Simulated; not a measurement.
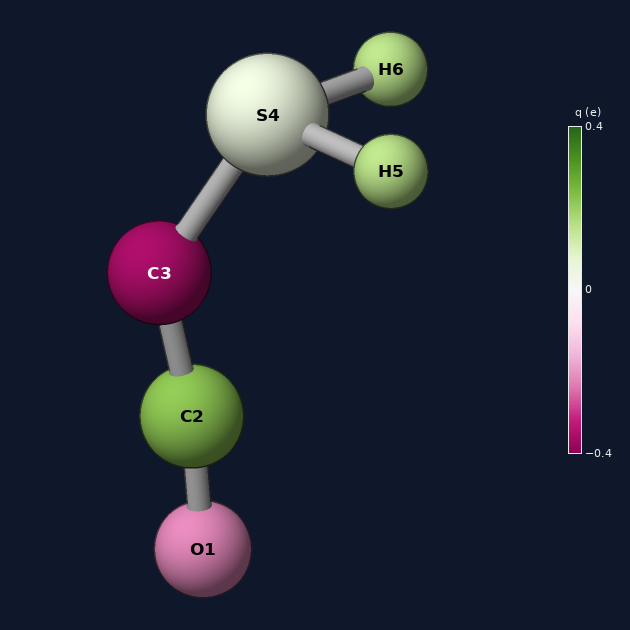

Atoms are coloured by their Mulliken charges. The computed structure is the end point of a PBE0-D4/def2-TZVP optimisation. No frequency run is at hand to confirm it as a minimum. Level of theory: RKS PBE0-D4/def2-TZVP.

List the Mulliken charges.

| atom | value (e) |
| --- | --- |
| O1 | −0.22 |
| C2 | 0.22 |
| C3 | −0.36 |
| S4 | 0.05 |
| H5 | 0.15 |
| H6 | 0.15 |

Mulliken values depend strongly on the basis set and can even reverse the polarity of a bond.

Timing: the PBE0-D4/def2-TZVP run behind this (6 atoms in its input) took 14 s of wall time on 2 threads of Intel Xeon 6975P-C. The host was shared, and the program was a development build.
